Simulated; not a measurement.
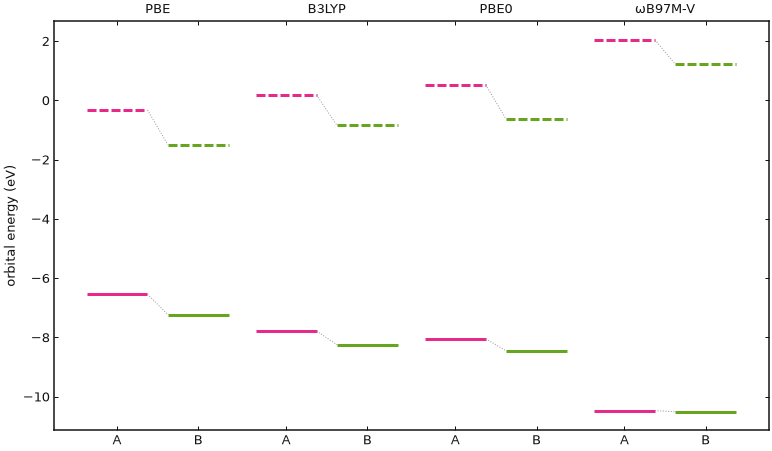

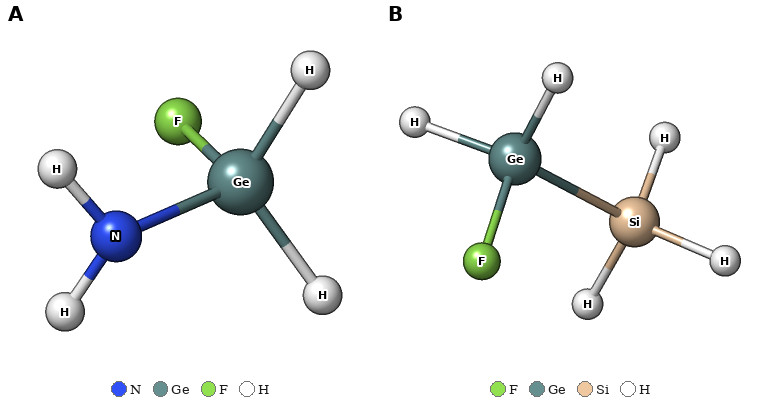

One change: A, GeNH₄F (SMILES [NH2][GeH2][F]), becomes B, GeSiH₅F (SMILES [F][GeH2][SiH3]). NH₂ on Ge is replaced by SiH₃. HOMO (solid) and LUMO (dashed) computed in def2-TZVPP at PBE0-D4/def2-TZVP geometries, both minima by their frequencies, gas phase. Empty levels above zero depend strongly on the basis.

Q: What does the change do to HOMO and LUMO?

A: PBE: the HOMO falls by 0.69 eV, the LUMO falls by 1.17 eV, and the separation goes from 6.21 to 5.74 eV. B3LYP: the HOMO falls by 0.46 eV, the LUMO falls by 1.02 eV, and the separation goes from 7.97 to 7.40 eV. PBE0: the HOMO falls by 0.40 eV, the LUMO falls by 1.15 eV, and the separation goes from 8.57 to 7.82 eV. ωB97M-V: the HOMO falls by 0.04 eV, the LUMO falls by 0.82 eV, and the separation goes from 12.51 to 11.73 eV.

Q: Do the functionals agree on the effect?

A: They agree on the direction for both levels; the HOMO shift lies between −0.69 and −0.04 eV and the LUMO shift between −1.17 and −0.82 eV, while the separations themselves differ by up to 6.3 eV between functionals.
